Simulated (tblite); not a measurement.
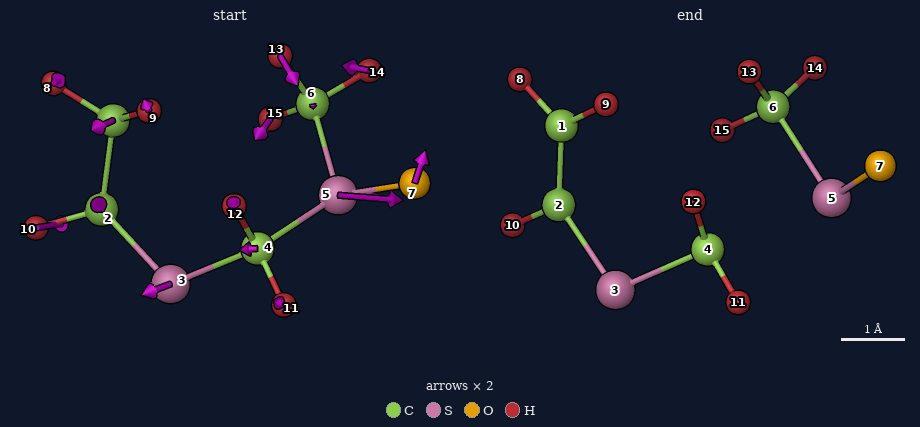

The structure of C4H8OS2 (charge −1, multiplicity 2) before (left) and after (right) a relaxation, at one scale. The purple arrows give the displacements, 2 times their true length.

A ball-and-stick model, seen at a tilt.

Computed with GFN2-xTB geometry optimisation, gas phase (tblite). 

> Describe what moved and what it gained.

The largest move after the best rigid fit is that of S5, 0.58 Å. By element the largest moves are S 0.58 Å, H 0.52 Å, C 0.34 Å, O 0.30 Å. Among the contacts that change: S3–S5 3.038 → 3.772 Å, C4–S5 1.770 → 2.386 Å, C1–C2 1.488 → 1.337 Å, S5–C6 1.758 → 1.848 Å. Bonds break, among them: C4–S5 (1.77 → 2.39 Å). Among the angles between lasting bonds that change: C2–S3–C4 118.4° → 106.9°, C1–C2–S3 118.4° → 128.2°, C1–C2–H10 112.5° → 121.0°. Among other motions, groups turn about S5–C6 by about 35°. After 83 geometry steps the energy has fallen by 57.8 kcal/mol.

The GFN2-xTB geometry optimisation behind this (15 atoms in its input) took 0.57 s of wall time on one thread of Arm Neoverse V1, with a peak memory of 0.18 GiB. The host was shared with other jobs.
